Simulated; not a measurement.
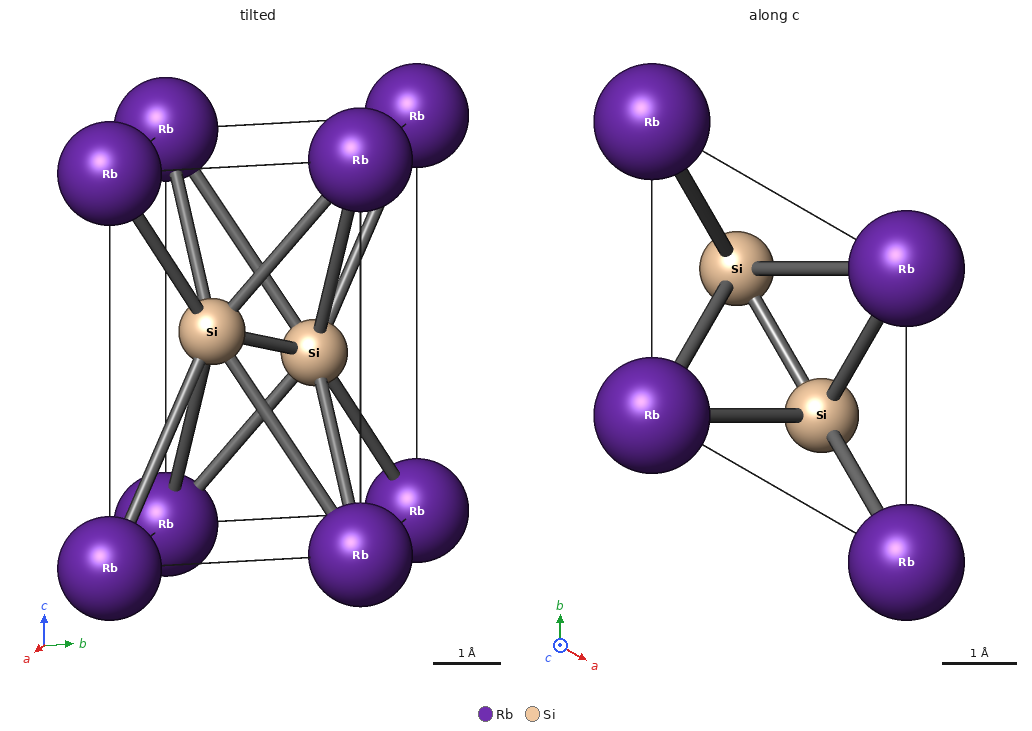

We look at a ball-and-stick model of the crystal slightly off an axis and along the c axis. Thin lines show the conventional unit cell, with boundary atoms drawn in all their periodic places.

RbSi2, space group P-3m1 (No. 164), a = 3.972 Å, b = 3.972 Å, c = 6.047 Å, α = 90.00°, β = 90.00°, γ = 120.00°. Origin of the cell: a structure type filled with these elements by a generator (whether the compound takes this form wasn't checked). Earlier steps of the study may have refined or changed the cell and positions. A calculation with the program used it as input.

This one geometry was computed with an electronic-structure code (DFT, plane waves, PAW) at three levels of theory: PBEsol, r2SCAN and PBE.

How does the band gap change with the level of theory?

All levels give a metal.

Collect the results in a table.

| level | cutoff (eV) | k-mesh of the run's cell | gap (eV) | pressure (GPa) |
| --- | --- | --- | --- | --- |
| PBEsol | 420 | 12×12×8 | metal | -1.4 |
| r2SCAN | 500 | 12×12×8 | metal | -0.8 |
| PBE | 420 | 12×12×8 | metal | 0.0 |

Gaps are taken on the k-mesh, the band path or extra points of each run.

Wall-clock times with 3 atoms in the input: PBEsol single point, 59 s; PBE single point, 67 s; r2SCAN single point, 93 s. They ran on one thread of AMD EPYC 7R43 (Zen 3). Each time covers all that its run computed. The hosts were shared, so the times are rough. The program was a development build.
